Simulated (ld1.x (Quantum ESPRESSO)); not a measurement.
# A PAW potential for erbium, from input to tests

Do these settings give a usable potential? It is generated, then checked for transferability, scattering, ghosts and hardness.

Program: ld1.x (Quantum ESPRESSO) 7.5. Reference atom: PBE, scalar-relativistic, spherical and spin-unpolarised. All values are calculated.

### Step 1. Settings

Typed settings, in words:

| Property | Result |
| --- | --- |
| element | erbium (Er, Z = 68) |
| type | PAW |
| frozen core | [Kr] 4d10 |
| valence charge | 22 |
| reference configuration | 4f12 5s2 5p6 5d0 6s2 6p0 |
| partial waves | 5s (bound): rcut 1.75, rcutus 2.25 bohr; 6s (bound): rcut 1.75, rcutus 2.25 bohr; 5p (bound): rcut 2.40, rcutus 2.90 bohr; 6p (bound, empty): rcut 2.40, rcutus 2.90 bohr; 5d (bound, empty): rcut 2.80, rcutus 3.50 bohr; 5d channel at 0.65 Ry: rcut 2.80, rcutus 3.50 bohr; 4f (bound): rcut 1.35, rcutus 1.45 bohr; 4f channel at 2.7 Ry: rcut 1.35, rcutus 1.45 bohr |
| local potential | all-electron potential smoothed inside 1.15 bohr (lloc = -1) |
| core correction | a·sin(br)/r model core, default radius (core density twice the valence density) |
| augmentation charge | BESSEL, radius 1.00 bohr |

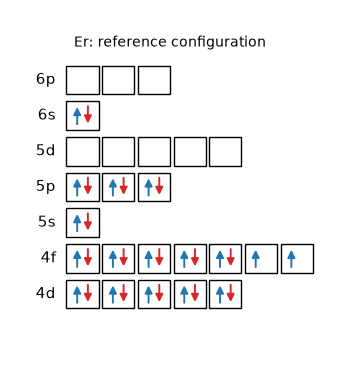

The outer shells as boxes. The arrows follow Hund's rule for the drawing; the calculation itself is spin-unpolarised.

### Step 2. The generation run

Contents of Er.in:

```
 &input
   title='Er', zed=68., rel=1, dft='PBE', iswitch=3,
   config='[Xe] 4f12 5d0 6s2 6p0',
   nld=4, rlderiv=3.80, eminld=-6.0, emaxld=5.0, deld=0.02
 /
 &inputp
   pseudotype=3, lpaw=.true., tm=.true., lloc=-1, rcloc=1.15,
   nlcc=.true.,
   which_augfun='BESSEL', rmatch_augfun=1.00,
   file_pseudopw='Er.UPF', file_wfcaegen='ae.wfc', file_wfcncgen='nc.wfc', file_beta='beta', file_chi='chi', file_wfcusgen='us.wfc'
 /
8
5S  1  0   2.00   0.00  1.75  2.25  0.0
6S  2  0   2.00   0.00  1.75  2.25  0.0
5P  2  1   6.00   0.00  2.40  2.90  0.0
6P  3  1   0.00   0.00  2.40  2.90  0.0
5D  3  2   0.00   0.00  2.80  3.50  0.0
5D  3  2   0.00   0.65  2.80  3.50  0.0
4F  4  3  12.00   0.00  1.35  1.45  0.0
4F  4  3   0.00   2.70  1.35  1.45  0.0
 &test
   configts(1)='4f12 5s2 5p6 5d0 6s2 6p0'
 /
```

Started as:

```
ld1.x < Er.in > Er.out
```

The output, Er.out (without the banner and most projector matrices):

```text
     Program LD1 v.7.5
     --------------------------- All-electron run ----------------------------

     Er
     scalar relativistic calculation

     atomic number is 68.00
     dft =PBE   lsd =0 sic =0 latt =0  beta=0.20 tr2=1.0E-14
     Exchange-correlation= PBE
                           (   1   4   3   4   0   0   0)
     mesh =1267 r(mesh) = 100.03222 a.u. xmin = -7.00 dx = 0.01250
     1 Ry =  13.60569312 eV, c = 137.03599908

     n l     nl                  e(Ry)          e(Ha)          e(eV)
     1 0     1S 1( 2.00)     -4217.1390     -2108.5695    -57377.0984
     2 0     2S 1( 2.00)      -708.4555      -354.2277     -9639.0275
     2 1     2P 1( 6.00)      -626.5417      -313.2708     -8524.5339
     3 0     3S 1( 2.00)      -158.7371       -79.3686     -2159.7284
     3 1     3P 1( 6.00)      -133.8243       -66.9122     -1820.7729
     4 0     4S 1( 2.00)       -31.3107       -15.6554      -426.0042
     4 1     4P 1( 6.00)       -23.1195       -11.5597      -314.5563
     3 2     3D 1(10.00)      -102.6649       -51.3324     -1396.8267
     5 0     5S 1( 2.00)        -3.8116        -1.9058       -51.8596
     5 1     5P 1( 6.00)        -1.9391        -0.9695       -26.3823
     4 2     4D 1(10.00)       -12.1529        -6.0764      -165.3484
     4 3     4F 1(12.00)        -0.2304        -0.1152        -3.1351
     5 2     5D 1( 0.00)        -0.0672        -0.0336        -0.9139
     6 0     6S 1( 2.00)        -0.2816        -0.1408        -3.8307
     6 1     6P 1( 0.00)        -0.0833        -0.0416        -1.1331

     final scf error:  7.5E-15 reached in  36 iterations

     Etot =  -26172.745710 Ry,  -13086.372855 Ha, -356098.346315 eV

     Ekin =   28379.594836 Ry,   14189.797418 Ha,  386124.058287 eV
     Encl =  -64237.700355 Ry,  -32118.850178 Ha, -873998.437961 eV
     Eh   =   10240.621545 Ry,    5120.310772 Ha,  139330.754124 eV
     Exc  =    -555.261735 Ry,    -277.630867 Ha,   -7554.720765 eV

     normalization and overlap integrals

     s(1S/1S) =  1.000000  <r> =   0.0204  <r2> =    0.0006  r(max) =   0.0128
     s(2S/2S) =  1.000000  <r> =   0.0865  <r2> =    0.0088  r(max) =   0.0728
     s(2P/2P) =  1.000000  <r> =   0.0767  <r2> =    0.0072  r(max) =   0.0596
     s(3S/3S) =  1.000000  <r> =   0.2253  <r2> =    0.0580  r(max) =   0.2081
     s(3P/3P) =  1.000000  <r> =   0.2245  <r2> =    0.0584  r(max) =   0.2030
     s(4S/4S) =  1.000000  <r> =   0.5081  <r2> =    0.2915  r(max) =   0.4750
     s(4P/4P) =  1.000000  <r> =   0.5390  <r2> =    0.3307  r(max) =   0.4931
     s(3D/3D) =  1.000000  <r> =   0.2038  <r2> =    0.0487  r(max) =   0.1662
     s(5S/5S) =  1.000000  <r> =   1.2532  <r2> =    1.7706  r(max) =   1.1113
     s(5P/5P) =  1.000000  <r> =   1.4970  <r2> =    2.5602  r(max) =   1.2751
     s(4D/4D) =  1.000000  <r> =   0.5837  <r2> =    0.3958  r(max) =   0.5120
     s(4F/4F) =  1.000000  <r> =   0.8327  <r2> =    0.9773  r(max) =   0.5120
     s(5D/5D) =  1.000000  <r> =   3.6848  <r2> =   17.9426  r(max) =   2.1022
     s(6S/6S) =  1.000000  <r> =   4.0183  <r2> =   18.4506  r(max) =   3.3804
     s(6P/6P) =  1.000000  <r> =   5.8984  <r2> =   40.3831  r(max) =   4.7374

     ------------------------ End of All-electron run ------------------------

     --------------------- Generating PAW atomic setup --------------------

      Generating local potential from pseudized AE potential:
      Matching radius rcloc =   1.1500

      Local pseudo, rcloc= 1.139 Estimated cut-off energy=    19.16 Ry

      Computing core charge for nlcc:

       r > 0.67 : true rho core
       r < 0.67 : rho core = a sin(br)/r    a=  71.16  b=   3.80

      Integrated core pseudo-charge :  17.92
      Wfc-us  5S rcutus= 2.238  Estimated cut-off energy=    11.27 Ry
      Wfc-us  6S rcutus= 2.238  Estimated cut-off energy=    22.93 Ry
      Wfc-us  5P rcutus= 2.873  Estimated cut-off energy=    10.62 Ry
      Wfc-us  6P rcutus= 2.873  Estimated cut-off energy=    19.96 Ry
      Wfc-us  5D rcutus= 3.510  Estimated cut-off energy=     9.20 Ry
      Wfc-us  5D rcutus= 3.510  Estimated cut-off energy=    16.61 Ry
      Wfc-us  4F rcutus= 1.463  Estimated cut-off energy=    74.55 Ry
      Wfc-us  4F rcutus= 1.463  Estimated cut-off energy=    64.36 Ry

     Required augmentation: BESSEL   radius:    1.000000
     Suggested rho cutoff for augmentation: 152.91 Ry

     Estimated PAW energy = -886.036541 Ryd

     The PAW screened D coefficients
    10.91490     8.06630     0.00000     0.00000     0.00000     0.00000
     0.00000     0.00000
     8.06630     5.20029     0.00000     0.00000     0.00000     0.00000
     0.00000     0.00000
     0.00000     0.00000    -0.42168     1.41903     0.00000     0.00000
     0.00000     0.00000
     0.00000     0.00000     1.41903     1.55440     0.00000     0.00000
     0.00000     0.00000
     0.00000     0.00000     0.00000     0.00000    -0.03393     0.12855
     0.00000     0.00000
     0.00000     0.00000     0.00000     0.00000     0.12855     0.10502
     0.00000     0.00000
     0.00000     0.00000     0.00000     0.00000     0.00000     0.00000
    -1.41626     0.12588
     0.00000     0.00000     0.00000     0.00000     0.00000     0.00000
     0.12588     0.68187

     The PAW descreened D coefficients (US)
     3.95595    -4.63948     0.00000     0.00000     0.00000     0.00000
     0.00000     0.00000
    -4.63948    -3.65189     0.00000     0.00000     0.00000     0.00000
     0.00000     0.00000
     0.00000     0.00000    23.46629    -7.06186     0.00000     0.00000
     0.00000     0.00000
     0.00000     0.00000    -7.06186    -9.70466     0.00000     0.00000
     0.00000     0.00000
     0.00000     0.00000     0.00000     0.00000     8.87061     2.10838
     0.00000     0.00000
     0.00000     0.00000     0.00000     0.00000     2.10838    -5.51501
     0.00000     0.00000
     0.00000     0.00000     0.00000     0.00000     0.00000     0.00000
    23.54628    13.64484
     0.00000     0.00000     0.00000     0.00000     0.00000     0.00000
    13.64484     7.52342

     ------------------- End of pseudopotential generation -------------------

     [... the all-electron block is printed once more ...]


     Computing logarithmic derivative in   3.80670
     Computing logarithmic derivative in   3.80670
     Computing the partial wave expansion
     R is outside the sphere for l=    0 j= 0.00
     R is outside the sphere for l=    0 j= 0.00
     R is outside the sphere for l=    1 j= 0.00
     R is outside the sphere for l=    1 j= 0.00
     R is outside the sphere for l=    2 j= 0.00
     R is outside the sphere for l=    2 j= 0.00
     R is outside the sphere for l=    3 j= 0.00
     R is outside the sphere for l=    3 j= 0.00

     ---------------------- Testing the pseudopotential ----------------------

     Er
     scalar relativistic calculation

     atomic number is 68.00   valence charge is 22.00
     dft = SLA  PW   PBX  PBC   lsd =0 sic =0 latt =0  beta=0.20 tr2=1.0E-14
     mesh =1267 r(mesh) = 100.03222 xmin = -7.00 dx = 0.01250

     n l     nl             e AE (Ry)        e PS (Ry)    De AE-PS (Ry)
     4 3     4F   1(12.00)       -0.23043       -0.23083        0.00040
     1 0     5S   1( 2.00)       -3.81161       -3.81191        0.00030
     2 1     5P   1( 6.00)       -1.93906       -1.93926        0.00020
     3 2     5D   1( 0.00)       -0.06717       -0.06723        0.00006
     2 0     6S   1( 2.00)       -0.28155       -0.28162        0.00007
     3 1     6P   1( 0.00)       -0.08328       -0.08335        0.00007

     eps = 5.6E-15  iter = 17

     Etot =  -26172.745710 Ry,  -13086.372855 Ha, -356098.346315 eV
     Etotps =  -886.036523 Ry,    -443.018261 Ha,  -12055.141024 eV

     Ekin =     716.170182 Ry,     358.085091 Ha,    9743.991721 eV
     Encl =   -1420.195217 Ry,    -710.097609 Ha,  -19322.740303 eV
     Ehrt =     373.249238 Ry,     186.624619 Ha,    5078.314587 eV
     Ecxc =    -555.260725 Ry,    -277.630363 Ha,   -7554.707030 eV
     (Ecc =     -56.615523 Ry,     -28.307761 Ha,    -770.293429 eV)

     ---------------------- End of pseudopotential test ----------------------
```

It took 3.6 s on 1 thread of Neoverse-V2, shared host. This counts the later configuration tests of the new file too.

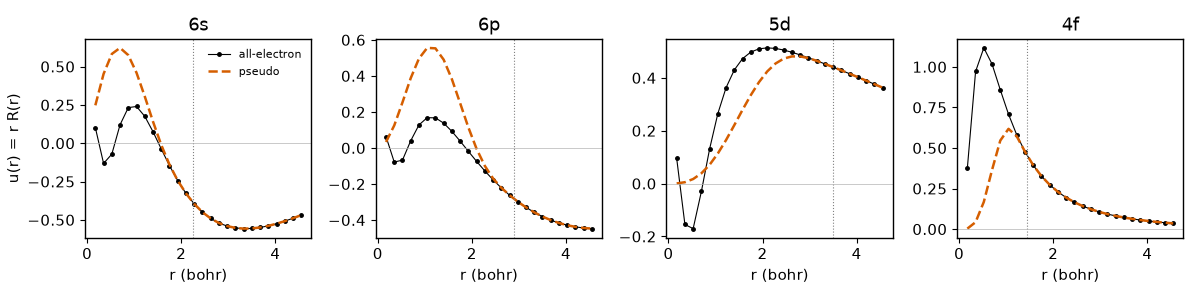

All-electron and pseudo partial waves (6s, 6p, 5d, 4f), with the matching radii dotted. The curves join 26 sampled radii, too few to resolve the innermost nodes.

[end of part 1 of 2]
